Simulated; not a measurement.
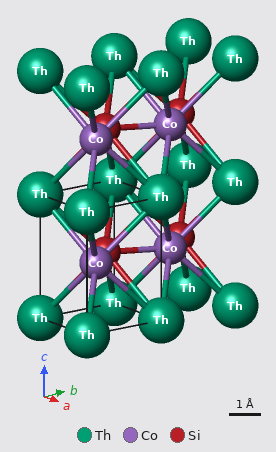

Starting structure of solid ThCoSi (built on the BaPtSb type). A ball-and-stick model of the cell of the calculation, repeated 1 × 2 × 2 with one cell outlined, seen slightly off an axis.

Level of theory: DFT PBEsol, scalar-relativistic, plane waves, PAW.

Input file:
```yaml
crystal:
  lattice:
    - [3.9824235208, 0.0, 0.0]
    - [-1.9912117604, 3.4488799376, 0.0]
    - [0.0, 0.0, 4.0799904846]
  atoms:
    - { symbol: Th, position: [0.0, 0.0, 0.0] }
    - { symbol: Co, position: [0.6666666667, 0.3333333333, 0.5], spin: 0.35 }
    - { symbol: Si, position: [0.3333333333, 0.6666666667, 0.5] }
basis:
  ecutwfc: 420
  ecutrho_ratio: 4
kpoints:
  mp_grid: { grid: [10, 10, 8] }
hamiltonian:
  xc: pbesol
scf:
  occupations: { method: gaussian, width: 0.05 }
  lower_state_search: "off"
output:
  forces: true
  stress: true
  eigenvalues: true
  populations: true
magnetization:
  spin_polarized: true
relax:
  f_tol: 0.01
  max_steps: 40
  cell: { stress_tol: 0.1, fix: [volume] }
checkpoint:
  read: start.run
  write: ck
  compress: false
  write_wavefunctions: false
  write_every: 100000
```

> What does the optimiser find from here?

The atoms keep their places relative to the cell (all moves are under 0.005 Å). The drawn cell changes at constant volume: a = b 3.982 → 3.992 Å (+0.2 %), c 4.080 → 4.060 Å (−0.5 %). Among the contacts that change: Co2–Si3 2.299 → 2.305 Å. The space group stays P-6m2 (No. 187). After 2 accepted moves (3 points after the start) the energy has fallen by 0.2 meV per atom. All forces vanish by symmetry, so only the cell relaxes. The pressure goes from −0.09 to −0.12 GPa. The SCF was repeated once at an unchanged geometry on a basis and grid sized afresh for the cell, which shifted the energy by less than 0.05 meV per atom at most. The program noted that the starting moments weren't kept. The run took roughly 120 core-seconds on a shared host.

The structure at the end:

```xyz
3
Lattice="3.9921 0.0000 0.0000 -1.9961 3.4573 0.0000 0.0000 0.0000 4.0602" Properties=species:S:1:pos:R:3 pbc="T T T"
Th    1.9961    3.4573    0.0000
Co    1.9961    1.1524    2.0301
Si    0.0000    2.3048    2.0301
```
